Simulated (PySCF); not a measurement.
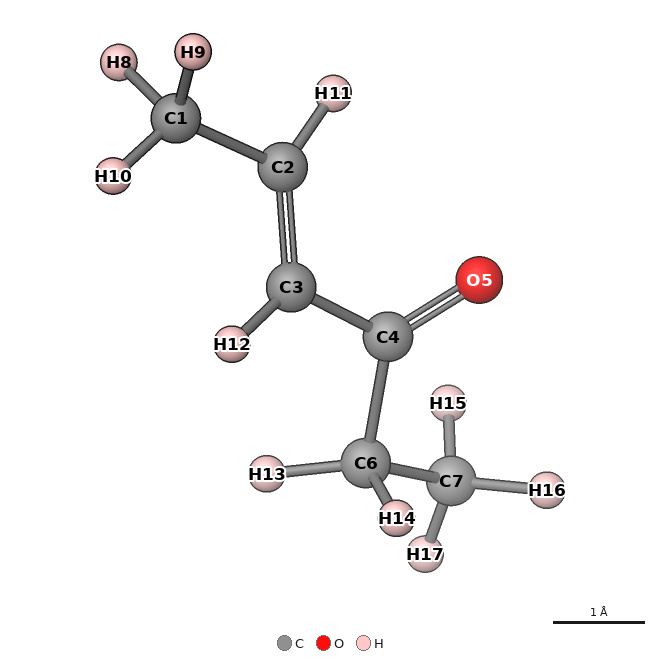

Orthographic view. Depth is shown by fading: the farther an atom, the more it takes the colour of the background. Geometry: a frame of a GFN2-xTB molecular-dynamics simulation, not a minimum.

Write a MOL file (V2000) with the atoms in numerical order, bonds sorted by atom number with the orders drawn, and coordinates in the frame of the picture: x right, y up, z towards the viewer, origin at the mean position.

```
C6H10O
                    3D

 17 16  0  0  0  0  0  0  0  0999 V2000
   -1.6400    2.1500    1.6300 C   0  0  0  0  0  0  0  0  0  0  0  0
   -0.4600    1.6000    0.7900 C   0  0  0  0  0  0  0  0  0  0  0  0
   -0.3600    0.2700    0.6800 C   0  0  0  0  0  0  0  0  0  0  0  0
    0.7100   -0.2800   -0.0800 C   0  0  0  0  0  0  0  0  0  0  0  0
    1.7200    0.3500   -0.3200 O   0  0  0  0  0  0  0  0  0  0  0  0
    0.4600   -1.6800   -0.7100 C   0  0  0  0  0  0  0  0  0  0  0  0
    1.4100   -1.8700   -1.8500 C   0  0  0  0  0  0  0  0  0  0  0  0
   -2.2700    2.7700    0.8600 H   0  0  0  0  0  0  0  0  0  0  0  0
   -1.4500    2.8800    2.3900 H   0  0  0  0  0  0  0  0  0  0  0  0
   -2.3400    1.5100    2.0200 H   0  0  0  0  0  0  0  0  0  0  0  0
    0.1000    2.4200    0.3200 H   0  0  0  0  0  0  0  0  0  0  0  0
   -1.0200   -0.3600    1.2900 H   0  0  0  0  0  0  0  0  0  0  0  0
   -0.6300   -1.8000   -0.8500 H   0  0  0  0  0  0  0  0  0  0  0  0
    0.8000   -2.2900    0.1100 H   0  0  0  0  0  0  0  0  0  0  0  0
    1.3800   -1.0100   -2.4900 H   0  0  0  0  0  0  0  0  0  0  0  0
    2.4700   -1.9800   -1.3900 H   0  0  0  0  0  0  0  0  0  0  0  0
    1.1200   -2.6900   -2.4000 H   0  0  0  0  0  0  0  0  0  0  0  0
  1  2  1  0
  1  8  1  0
  1  9  1  0
  1 10  1  0
  2  3  2  0
  2 11  1  0
  3  4  1  0
  3 12  1  0
  4  5  2  0
  4  6  1  0
  6  7  1  0
  6 13  1  0
  6 14  1  0
  7 15  1  0
  7 16  1  0
  7 17  1  0
M  END
```

Timing: the PBE0/pcSseg-1 NMR shielding run behind this (17 atoms in its input) took 52 s on one thread (processor not recorded).
